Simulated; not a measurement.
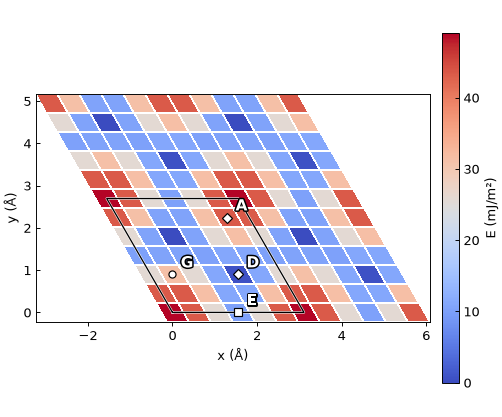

A bilayer of two SiH₂C sheets of the chair type, the upper one turned by 180 degrees about the normal (8 atoms in the cell). 
- The upper layer of a bilayer is slid over the lower one; relaxed at each slide: the heights of all atoms; the origin of the map has H8 above H3.
- Places are given modulo a cell vector. The map is drawn in real space over the plane of the slide.
- The grid has 6 × 6 points; 10 points were computed and 26 follow by symmetry.
- Energies: mJ/m², counted from the lowest grid point.
- Theory: DFT PBE+D3(BJ), scalar-relativistic, plane waves, PAW. Settings: cutoff 420 eV, k-mesh 9×9×1, gaussian smearing 0.05 eV, no spin polarisation.

In the figure: one coloured cell a grid point, the outline of one cell of the 2 × 2 shown, lettered points.

> Rank the lettered points by energy, lowest first.

D (0.7 mJ/m²), E (10.3 mJ/m²), G (31.3 mJ/m²), A (43.4 mJ/m²).

> What kind of point is each of D, E, G: minimum, saddle, maximum or slope?

D: minimum; E: saddle point; G: on a slope. (In these two coordinates alone; a stationary point may lie a little off the grid point.)

The run behind this (8 atoms in its input) took 21 min of wall time on one thread of Arm Neoverse N1. Command: `dft run input.yaml --threads 1 --pin off --max-ram 3072MiB --backend cpu --events-out ev --progress --plain --runs-dir out`. The host was shared, and the program was a development build.
